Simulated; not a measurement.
# AlClFH2N: molecular dynamics, part 2 of 2

Purpose: to follow the molecule's vibrations and see whether its bonds hold. The start is relaxed first. Runs: 250 steps of 0.5 fs under a Nosé-Hoover thermostat at 100 K; 40 steps of 4 fs at constant energy, with velocities drawn for 2000 K.

RHF/6-31G. Earlier steps stand in the parts before.

## Step 6: The trajectory

The trajectory, every 18 steps (energies from step 0):

```csv
time (fs),T (K),potential energy change (meV/atom),conserved energy change (meV/atom)
0.0,100,0.0,0.00
9.0,66,2.9,0.00
18.0,67,2.9,0.01
27.0,32,6.0,0.02
36.0,26,6.6,0.02
45.0,31,6.3,0.03
54.0,37,5.9,0.03
63.0,67,3.7,0.04
72.0,64,4.3,0.04
81.0,75,3.9,0.04
90.0,54,6.2,0.04
99.0,47,7.2,0.04
108.0,49,7.5,0.03
117.0,57,7.2,0.02
125.0,75,6.2,0.04
```

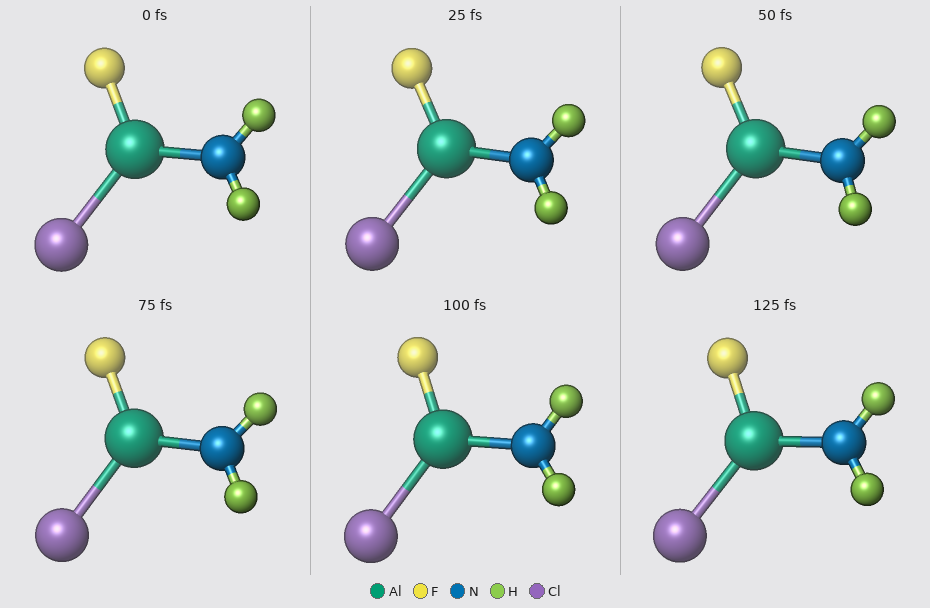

Six frames of the run, seen from a chosen angle. Sticks join atoms within a bonding distance in each frame.

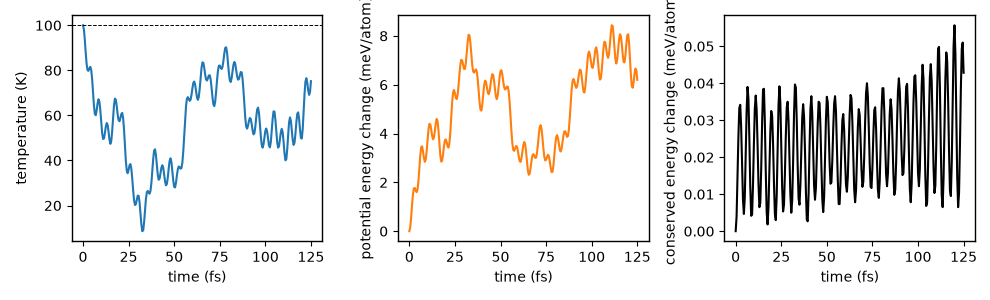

Traces against time; each panel has its own scale. The dashed line is the set temperature.

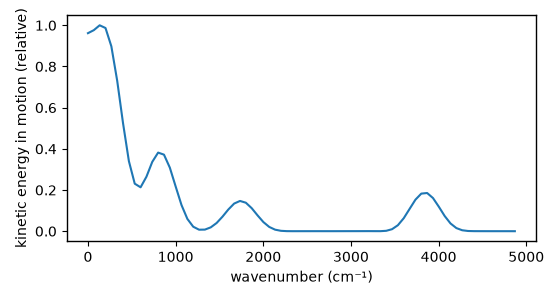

Power spectrum of the mass-weighted velocities; a run of 125 fs resolves no finer than about 530 cm⁻¹.

## Step 7: Positions and forces

Positions (Å) and forces (eV/Å):

```xyz
6
time_fs=15.5 T=49 dE=0.0270
Al    0.067   -0.015   -0.034    0.287   -0.223    0.079
F    -0.050   -0.535    1.568    0.113    0.123   -0.204
N     1.577    0.009   -0.960   -1.140   -0.027    0.357
H     2.445   -0.306   -0.625    0.707   -0.108    0.159
H     1.592    0.263   -1.917    0.212    0.125   -0.316
Cl   -1.785    0.499   -1.021   -0.179    0.110   -0.075
6
time_fs=31.0 T=22 dE=0.0414
Al    0.087   -0.004   -0.015   -0.592   -0.197   -0.383
F    -0.068   -0.539    1.561    0.173   -0.007    0.297
N     1.543   -0.004   -0.983    0.020    0.347    0.170
H     2.439   -0.242   -0.633    0.345   -0.118   -0.088
H     1.572    0.340   -1.917    0.097   -0.131   -0.026
Cl   -1.777    0.494   -1.023   -0.043    0.106    0.030
6
time_fs=47.0 T=36 dE=0.0347
Al    0.072   -0.012   -0.020    0.275   -0.272    0.040
F    -0.064   -0.540    1.577    0.160    0.143   -0.204
N     1.557    0.014   -0.982    0.095   -0.126   -0.275
H     2.478   -0.274   -0.711   -0.359    0.157    0.079
H     1.536    0.256   -1.959    0.034   -0.021    0.426
Cl   -1.773    0.496   -1.024   -0.205    0.120   -0.065
6
time_fs=62.5 T=68 dE=0.0212
Al    0.068   -0.041   -0.029   -0.245   -0.001   -0.083
F    -0.041   -0.527    1.578    0.107    0.035   -0.061
N     1.548    0.020   -0.964    1.130   -0.137   -0.106
H     2.468   -0.198   -0.610   -0.607    0.096   -0.056
H     1.627    0.264   -1.933   -0.291   -0.011    0.283
Cl   -1.781    0.506   -1.029   -0.095    0.018    0.022
6
time_fs=78.0 T=90 dE=0.0145
Al    0.051   -0.073   -0.045    0.020    0.143   -0.103
F    -0.004   -0.508    1.572   -0.060   -0.086    0.135
N     1.568    0.017   -0.924    0.166    0.116    0.268
H     2.478   -0.119   -0.538   -0.092   -0.145    0.087
H     1.636    0.317   -1.864   -0.031    0.045   -0.426
Cl   -1.796    0.518   -1.033   -0.001   -0.072    0.040
6
time_fs=94.0 T=52 dE=0.0395
Al    0.034   -0.094   -0.068    0.364    0.363    0.291
F     0.029   -0.497    1.574   -0.167   -0.052   -0.277
N     1.597    0.034   -0.886   -0.858   -0.439    0.416
H     2.445   -0.235   -0.456    0.448    0.005    0.142
H     1.708    0.260   -1.836    0.185    0.250   -0.612
Cl   -1.814    0.527   -1.034    0.028   -0.126    0.039
6
time_fs=109.5 T=53 dE=0.0436
Al    0.040   -0.086   -0.073   -0.250    0.324   -0.120
F     0.044   -0.495    1.552   -0.194   -0.148    0.176
N     1.601    0.005   -0.863   -0.313    0.160    0.023
H     2.418   -0.207   -0.343    0.441   -0.084   -0.098
H     1.789    0.351   -1.775    0.117   -0.097   -0.096
Cl   -1.829    0.527   -1.033    0.198   -0.155    0.114
6
time_fs=125.0 T=75 dE=0.0372
Al    0.038   -0.051   -0.080    0.488   -0.029    0.270
F     0.033   -0.507    1.541   -0.239   -0.018   -0.001
N     1.628   -0.013   -0.849    0.015    0.275   -0.864
H     2.492   -0.261   -0.403   -0.373    0.079   -0.126
H     1.772    0.283   -1.807    0.022   -0.266    0.730
Cl   -1.834    0.517   -1.025    0.088   -0.041   -0.009
```

On run 1: Against a set 100 K the second half averages 65 K with a spread of 13 K; 5 meV/atom has gone into potential energy, and a thermostat that acts over some 100 fs has not made it up in 125 fs. The conserved energy strays from its start by at most 0.06 meV/atom, 1.1 % of the mean kinetic energy, so a step of 0.5 fs is short enough over this time. No bond forms or breaks.

## Step 8: Run 2

40 steps of 4 fs at constant energy, with velocities drawn for 2000 K, starting from the last frame of an earlier run, with new velocities.

Input file input.yaml:

```yaml
crystal:
  periodic: [false, false, false]
  atoms:
    - { symbol: Al, position_ang: [0.037896, -0.050499, -0.079716] }
    - { symbol: F, position_ang: [0.033376, -0.507107, 1.541058] }
    - { symbol: "N", position_ang: [1.627602, -0.012659, -0.84904] }
    - { symbol: H, position_ang: [2.491882, -0.261153, -0.402847] }
    - { symbol: H, position_ang: [1.771483, 0.283334, -1.806685] }
    - { symbol: Cl, position_ang: [-1.834093, 0.517401, -1.025158] }
basis:
  gaussian: { orbitals: "6-31G" }
hamiltonian:
  xc: hf
md:
  timestep: 4.0
  n_steps: 40
  ensemble: nve
  temperature: 2000.0
  initial_velocities: maxwell_boltzmann
  seed: 331859
```

Launch:

```bash
$ dft run input.yaml --threads 1 --pin off --max-ram 2048MiB --backend cpu --events-out ev --progress --plain --runs-dir out
```

Log, cut to the lines that bear on the results:

```text
Warning: RAYON_NUM_THREADS=1 ignored (pool sized by the plan → 1); use --threads N
[...]
Functional definition: HF
[...]
599 factors; integrals over basis functions are off by at most 1.7e-4 eV
[...]
mean field -23307.70097900 eV, -856.5422124510 hartree, gradient 3.5e-5 eV, S^2 0.000000; 0 other end points of the search recorded, 0 dependent functions left out
[...]
reference -23307.70097900 eV, -856.5422124510 hartree; 24, 24 occupied and 24, 24 virtual orbitals, 599 factors
md step     0: t =     0.00 fs  T =  2000.0 K  F+E_penalty+E_count = -23307.70097900 eV  E_kin = 1.034080 eV  conserved = -23306.66689900 eV  (30 SCF iters)
[...]
md step    10: t =    40.00 fs  T = 1722785.3 K  F+E_penalty+E_count = -23282.81918019 eV  E_kin = 890.748908 eV  conserved = -22392.07027230 eV  (280 SCF iters)
[...]
md step    39: t =   156.00 fs  T = 1752768.6 K  F+E_penalty+E_count = -23280.81661858 eV  E_kin = 906.251469 eV  conserved = -22374.56514954 eV  (283 SCF iters)
[...]
md step    40: t =   160.00 fs  T = 1752873.6 K  F+E_penalty+E_count = -23280.87236175 eV  E_kin = 906.305733 eV  conserved = -22374.56662864 eV  (1205 SCF iters)
Total energy: -23280.87236175 eV, -855.5562789521 hartree
Atom 0 at    -0.773782    -0.317951     0.235000 Å, force     1.571560     1.825247     1.677348 eV/Å
Atom 1 at     0.208622     0.799865     1.279745 Å, force    -1.040474    -1.884532    -1.226427 eV/Å
Atom 2 at   -30.711729    -4.212721   -28.957330 Å, force     0.002808     0.000316     0.002736 eV/Å
Atom 3 at   482.379208    68.855258   363.683643 Å, force    -0.000015    -0.000004    -0.000011 eV/Å
Atom 4 at     0.464747   -49.143806     9.965736 Å, force     0.000001     0.000124    -0.000024 eV/Å
Atom 5 at    -2.140477     1.120204    -0.705834 Å, force    -0.533879     0.058850    -0.453622 eV/Å
Dipole moment:    10.709544    -0.564123     7.976129 e Å
```

It took 63 s on 1 thread of Arm Neoverse V2, shared host; peak memory 0.1 GiB.

## Step 9: The trajectory

The trajectory, every 2 steps (energies from step 0):

```csv
time (fs),T (K),potential energy change (meV/atom),total energy change (meV/atom)
0.0,2000,0.0,0.00
8.0,407666,3053.1,38010.65
16.0,1731723,3051.7,152107.61
24.0,1731228,3441.9,152455.19
32.0,1724398,4011.7,152436.40
40.0,1722785,4147.0,152432.77
48.0,1722634,4160.1,152432.82
56.0,1723961,4049.1,152436.20
64.0,1730431,3515.0,152459.67
72.0,1733754,3562.5,152793.51
80.0,1755788,4233.9,155363.68
88.0,1754047,4371.3,155351.08
96.0,1753430,4425.1,155351.65
104.0,1753561,4410.6,155348.48
112.0,1753041,4457.2,155350.18
120.0,1752485,4505.7,155350.85
128.0,1752250,4524.6,155349.45
136.0,1751893,4558.0,155352.10
144.0,1752367,4514.4,155349.31
152.0,1752689,4487.4,155350.13
160.0,1752874,4471.4,155350.04
```

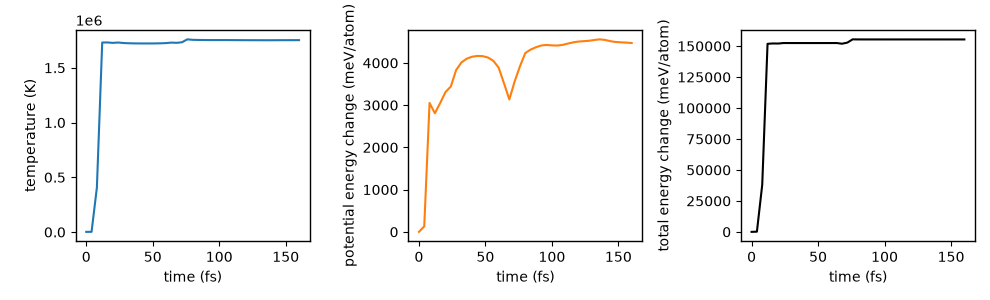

Traces against time; each panel has its own scale.

Bonds that form or break, judged by distance (formed within 1.15 times the sum of covalent radii and held on average over 12 fs, broken when stretched by half; pairs already stretched at the start don't count as bonds):

```csv
time (fs),bond,event
8.0,N3–H5,breaks
12.0,N3–H4,breaks
20.0,Al1–N3,breaks
```

Reading of run 2. The temperature runs away to 1760161 K: the integration has become unstable, and nothing after that is physical.

## Step 10: Outcome

This closing draws on all 2 parts.

| quantity | value |
| --- | --- |
| relaxation of the start | 11 moves, 0.831 eV lower |
| run 1: length | 250 steps of 0.5 fs |
| run 1: temperature, first and last step | 100 and 75 K |
| run 1: temperature, second half | mean 65 K, from 40 to 90 K |
| run 1: potential energy, second half | +5 meV/atom from this run's first step |
| run 1: largest change of the conserved energy | 0.06 meV/atom |
| run 1: bonds formed or broken | 0 |
| run 2: length | 40 steps of 4 fs |
| run 2: temperature, first and last step | 2000 and 1752874 K |
| run 2: temperature, second half | mean 1753054 K, from 1751893 to 1755788 K |
| run 2: potential energy, second half | +4457 meV/atom from this run's first step |
| run 2: largest change of the total energy | 155428.41 meV/atom |
| run 2: bonds formed or broken | 3 |

**Reading.** Mean temperatures of the second halves: 65 K, none that means anything (unstable run). Bonds changed in run 2 (an artefact of the unstable or too long step). Averages from a run of 160 fs with 6 atoms are rough. The nuclei move classically, without zero-point motion, which matters most for hydrogen. The basis is very small, so the numbers are rough.
